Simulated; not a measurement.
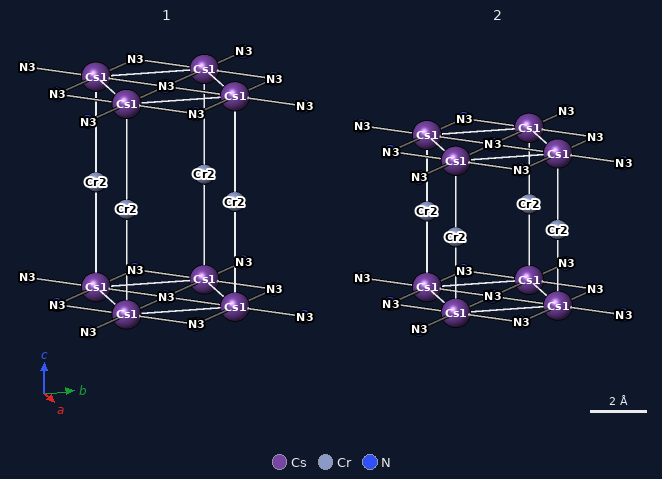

Two geometries of a crystal of CsCrN (a generated structure, set up in P4/mmm) (coarse preliminary run), drawn at one scale. One is the start of a relaxation, the other its converged end. Style: ball-and-stick. Shown: the cell of the calculation, slightly off an axis.

Method: DFT PBE, scalar-relativistic, plane waves, PAW. Settings: plane-wave cutoff 420 eV; k-point mesh 4 × 4 × 4; occupations gaussian; smearing width 0.1 eV; collinear spin; cell and atoms relaxed; force threshold 0.04 eV/Å; at most 70 steps.

Question: Which geometry has the lower energy?

Answer: Structure 1 is the relaxed one. No atom moves by more than 0.005 Å relative to the cell. The drawn cell changes as follows: a = b 3.854 → 4.091 Å (+6.1 %), c 5.710 → 7.902 Å (+38.4 %); the volume changes by +55.9 %. Among the contacts that change: Cs1–Cr2 2.855 → 3.951 Å, Cs1–N3 2.725 → 2.893 Å. The space group stays P4/mmm (No. 123). Over 9 accepted moves (12 points after the start) the energy falls by 0.475 eV per cell of the calculation. All forces vanish by symmetry, so only the cell relaxes. Pressure: 3.48 GPa at the start and 0.01 GPa at the end. The SCF was repeated 3 times at an unchanged geometry on a basis and grid sized afresh for the cell, which shifted the energy by 70.8 meV per cell of the calculation at most. The run may lie on a higher electronic state than the lowest, so the end point isn't shown to be the ground-state structure.

Limits of the set-up: the k-point mesh may be coarse for a cell with partly filled bands; without a dispersion correction the spacing of layers or molecules that only dispersion holds together is unreliable.

The PBE cell relaxation behind this (3 atoms in its input) took 81 s on one thread of Intel Xeon at 2.8 GHz (Skylake/Cascade Lake), with a peak memory of 0.54 GiB. Command: `dft run input.yaml --threads 1 --pin off --max-ram 2560MiB --backend cpu --events-out ev --progress --plain --runs-dir out`. The host was shared, so the time is rough. The program was a development build.
